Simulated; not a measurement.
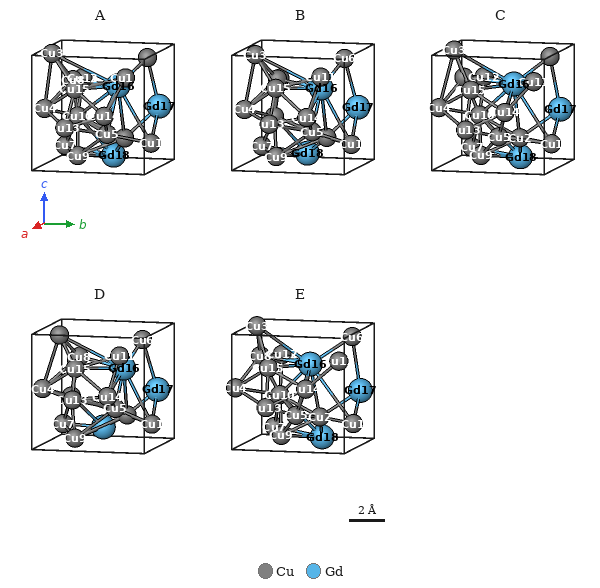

5 geometries from one relaxation of an amorphous cell of composition GdCu5 (coarse preliminary run), in shuffled order. A ball-and-stick model of the cell of the calculation, seen slightly off an axis.

Level of theory: DFT PBE, scalar-relativistic, plane waves, PAW. Settings: plane-wave cutoff 420 eV; k-point mesh 1 × 1 × 1; occupations gaussian; smearing width 0.1 eV; collinear spin; atoms relaxed in a fixed cell; force threshold 0.3 eV/Å; at most 10 steps.

Question: Order the frames from highest to lowest energy.

Answer: D, B, A, C, E. They are steps 0, 2, 4, 7, 9, at +817 meV per atom, +333 meV per atom, +155 meV per atom, +38.5 meV per atom relative to the last. After 9 geometry steps the energy has fallen by 817 meV per atom. Largest force component: 5.6 eV/Å at the start, 0.21 eV/Å at the end. Cu11 moves most: 1.28 Å roughly along [1 3 −1]. Largest moves by element: Cu 1.28 Å, Gd 1.25 Å. The cell stays as it was. Among the contacts that change: Cu11–Gd16 2.411 → 3.993 Å, Cu11–Cu15 4.101 → 2.549 Å, Cu12–Gd16 4.692 → 3.164 Å, Cu11–Cu15 (another image) 3.118 → 4.598 Å. New bonds form, among them: Cu10–Gd16 (4.28 → 2.90 Å), Cu11–Cu15 (4.10 → 2.55 Å), Cu12–Gd16 (4.69 → 3.16 Å), Cu5–Gd18 (3.98 → 2.96 Å). Bonds break, among them: Cu11–Gd16 (2.41 → 3.99 Å), Cu1–Cu5 (2.32 → 3.41 Å). Bond angles that change, for instance: Cu2–Cu5–Cu14 170.6° → 119.0°, Gd17–Cu2–Gd18 131.3° → 90.3°, Cu4–Cu11–Gd18 160.7° → 120.9°. Cost: 34 s on 8 threads of Arm Neoverse V2, on a shared host, peak memory 0.75 GiB.

Limits of the set-up: the k-point mesh is coarse for a cell with partly filled bands; the periodic images lie only 6.8 Å apart, so the values are limited by the cell's size.
